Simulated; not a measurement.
## Electronic structure of CH5GeN···HCl in real space

```xyz
10

Ge   -0.3940    1.4021    0.0635
Cl    3.0484    0.8383    0.5647
N    -0.0454   -0.1726   -0.5478
C    -0.7862   -1.3581   -0.1732
H     2.2152    0.1313   -0.1811
H    -1.5769    1.7730    1.0158
H     0.4727    2.5569   -0.4679
H    -0.0918   -2.1117    0.2699
H    -1.2088   -1.8377   -1.0895
H    -1.6332   -1.2214    0.5458
```

Level of theory: RKS PBE-D4/def2-SVP.

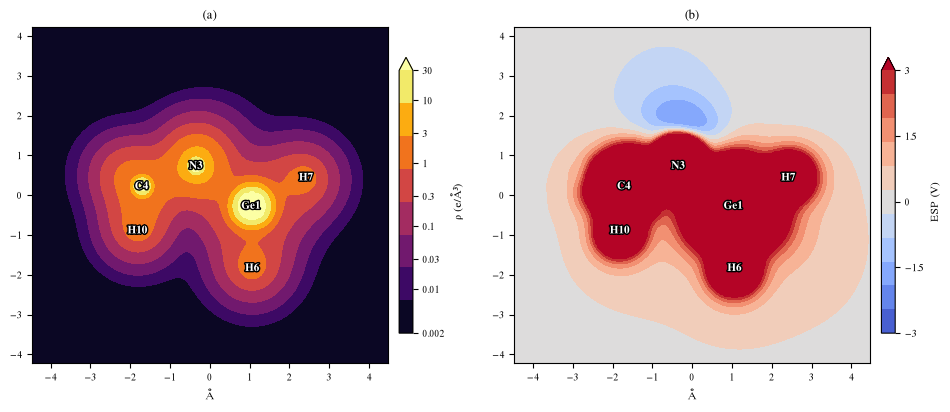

Figure 1. (a) total electron density; (b) electrostatic potential on the plane of atoms N3, Ge1 and H6.

Interpret the plot.

Answer.
- The section cuts through Ge, N, C and H sites.
- C–N (1.45 Å): ρ is about 1.9 e/Å³ halfway.
- Ge–N (1.72 Å): ρ is about 1.2 e/Å³ halfway.
- C–H (1.12 Å): the density is about 1.8 e/Å³ at the midpoint.
- Ge–H (1.54 Å): ρ at the midpoint is about 1.1 e/Å³.
- Outside the dense part of the complex the potential is most negative (−1.9 V) near N3.

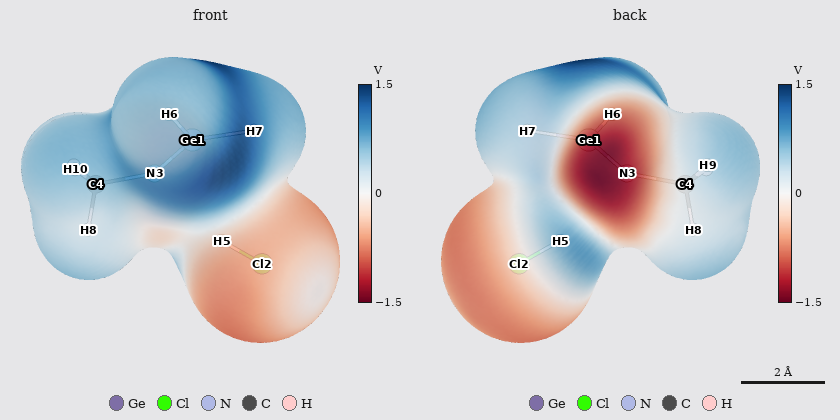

Figure 2. The electrostatic potential painted on the density surface at 0.002 e/bohr³, seen from the front and from behind; red is negative and blue positive.

Describe the electrostatic potential map.

Answer. The most negative region (about −1.4 V, or −32 kcal/mol for a unit charge) lies over N3, the most positive (about +1.4 V, or +32 kcal/mol for a unit charge) over Ge1. N3 is a likely acceptor of a hydrogen bond.

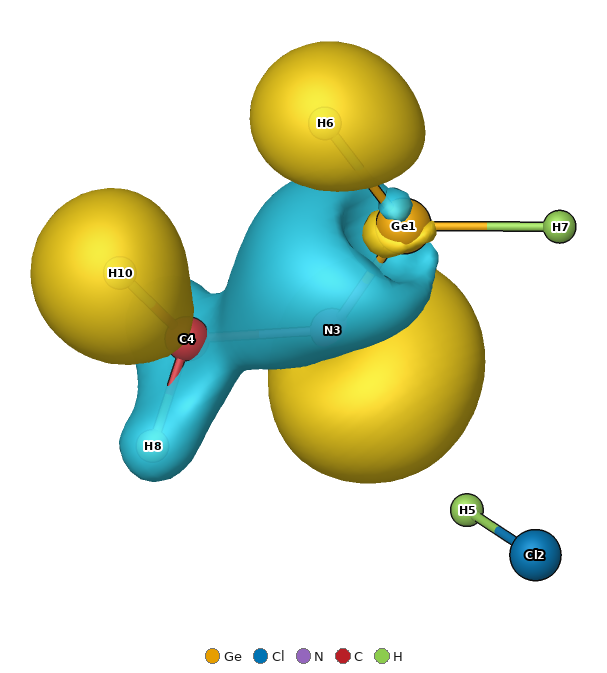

Figure 3. The HOMO at ±0.1 Å⁻³ᐟ² (yellow and cyan are the two phases), seen at a tilt.

What is the character of this orbital?

Answer. By Hirshfeld shares it lies mainly on N3 (about 60 %), Ge1 (about 10 %), C4 (about 10 %) and H10 (about 5 %). Its energy is −5.80 eV.

Cost: the PBE-D4/def2-SVP relaxation behind this (10 atoms in its input) took 34 s (wall time) on 2 threads of Intel Xeon Platinum 8488C (Sapphire Rapids), with a peak memory of 0.17 GiB. Command: `dft run input.yaml --threads 2 --pin off --max-ram 3072MiB --backend cpu --events-out ev --progress --plain --runs-dir out`. The host was shared, and the program was a development build.
